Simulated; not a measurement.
```yaml
atoms:
  - { symbol: F, position_ang: [1.1211, -1.3164, 1.4703] }
  - { symbol: B, position_ang: [0.4684, -0.6646, 0.5382] }
  - { symbol: O, position_ang: [-0.0429, -0.9302, -0.6273] }
  - { symbol: Ga, position_ang: [-0.3613, 1.0155, -0.1683] }
  - { symbol: H, position_ang: [-1.1353, 1.8221, -1.2543] }
```

Geometry: PBE0-D4/def2-TZVP.

Computed with RKS PBE0-D4/def2-TZVPP.

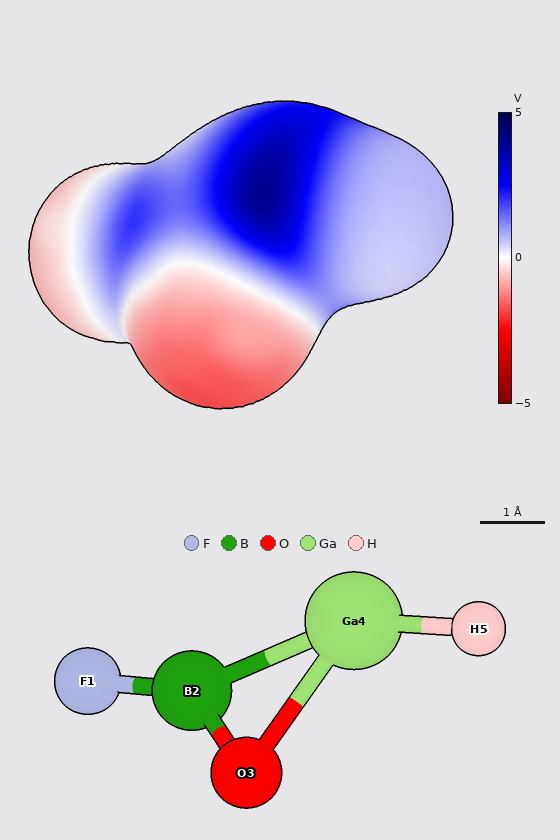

BFGaHO (SMILES F[B]1[O][GaH]1). The electrostatic potential painted on the density surface at 0.004 e/bohr³, seen at a tilt; red is negative and blue positive. The bare structure is drawn below in the same view.

> Which sites attract a positive test charge, and which a negative one?

A positive charge is drawn to the negative regions and a negative charge to the positive ones. The most negative region (about −1.7 V) lies over O3, the most positive (about +4.0 V) over Ga4. O3 is a likely acceptor of a hydrogen bond.

Time and hardware: the PBE0-D4/def2-TZVPP single point behind this (5 atoms in its input) needed 2.2 s of wall time on 2 threads of Arm Neoverse V1. Launch command: `dft run in.yaml --threads 2 --pin off --events-out ev --progress --plain --max-ram 4352MiB`. The host was shared, and the program was a development build.
